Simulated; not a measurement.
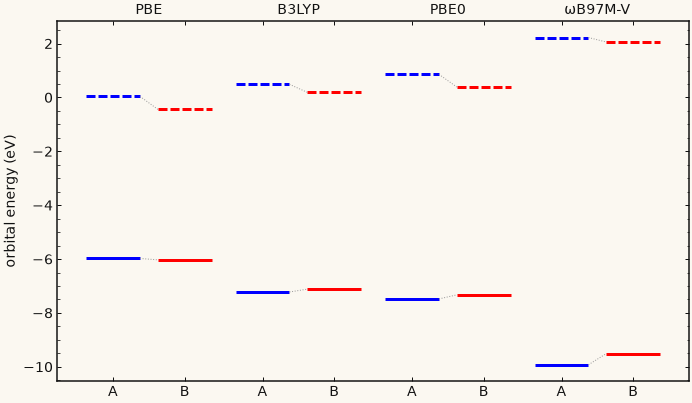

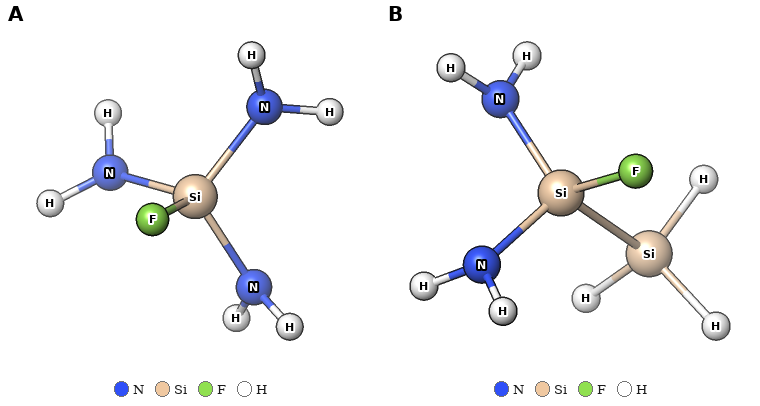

One change: A, SiN₃H₆F (SMILES N[Si](N)(N)F), becomes B, Si₂N₂H₇F (SMILES N[Si](N)(F)[SiH3]). NH₂ on Si is replaced by SiH₃. HOMO (solid) and LUMO (dashed) computed in def2-TZVPP at PBE0-D4/def2-TZVP geometries, both minima by their frequencies, gas phase. Empty levels above zero depend strongly on the basis.

> What does the change do to HOMO and LUMO?

PBE: the HOMO falls by 0.05 eV, the LUMO falls by 0.48 eV, and the separation goes from 6.02 to 5.59 eV. B3LYP: the HOMO rises by 0.11 eV, the LUMO falls by 0.30 eV, and the separation goes from 7.71 to 7.30 eV. PBE0: the HOMO rises by 0.15 eV, the LUMO falls by 0.47 eV, and the separation goes from 8.34 to 7.71 eV. ωB97M-V: the HOMO rises by 0.42 eV, the LUMO falls by 0.17 eV, and the separation goes from 12.15 to 11.56 eV.

> Do the functionals agree on the effect?

Not on every direction; the HOMO shift lies between −0.05 and 0.42 eV and the LUMO shift between −0.48 and −0.17 eV, while the separations themselves differ by up to 6.1 eV between functionals.
